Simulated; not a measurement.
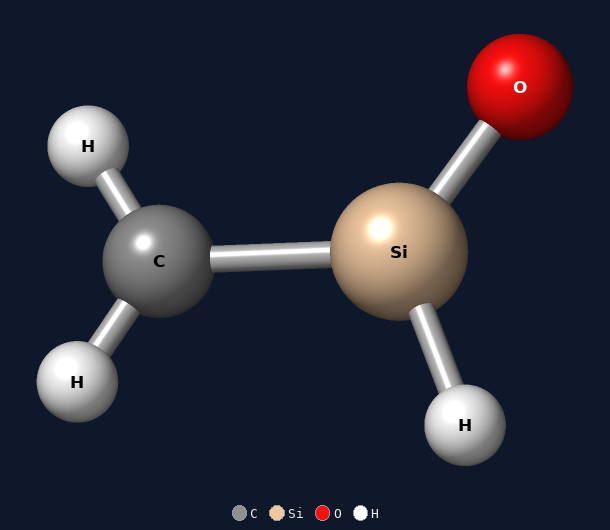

The species is neutral and a spin doublet. The geometry was computed by an optimisation with PBE0-D4/def2-TZVP. No frequency run is at hand to confirm it as a minimum. Properties computed with UHF-CCSD(T), frozen core/def2-TZVPP.

Computed properties:

The species is CH3OSi.
- ⟨S²⟩ of the determinant: 0.772
- T1 diagnostic: 0.021

Cost: the CCSD(T)/def2-TZVPP run behind this (6 atoms in its input) needed 71 s (wall time) on 2 threads of Arm Neoverse V1. The host was shared, and the program was a development build.
